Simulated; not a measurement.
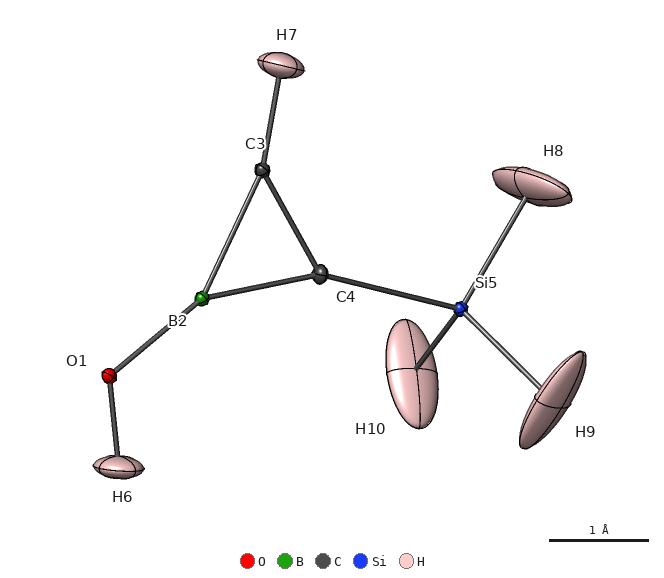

Displacement ellipsoids at the 50 % level, from the internal vibrations of the free molecule (harmonic, no overall translation or rotation; no half-axis is drawn under 0.075 Å). Vibrations computed with RKS PBE0-D4/def2-TZVP. Temperature: 100 K.

Give the displacement parameters, one line for each set of equivalent atoms. Atoms whose distances differ by more than 0.02 Å in this geometry are listed apart.

```tsv
atom	U_eq (Å²)	rms amplitudes (Å)
O1	0.0019	0.029, 0.041, 0.057
B2	0.0020	0.035, 0.045, 0.052
C3	0.0025	0.037, 0.052, 0.058
C4	0.0033	0.033, 0.065, 0.068
Si5	0.00065	0.016, 0.023, 0.034
H6	0.0216	0.073, 0.158, 0.186
H7	0.0199	0.082, 0.151, 0.173
H8	0.0653	0.090, 0.176, 0.396
H9	0.0652	0.087, 0.175, 0.397
H10	0.0647	0.087, 0.175, 0.395
```

Cost: a run of the PBE0-D4/def2-TZVP vibrational analysis behind this (10 atoms in its input) took 3.8 min of wall time on 2 threads of Arm Neoverse V2. The host was shared, and the program was a development build.
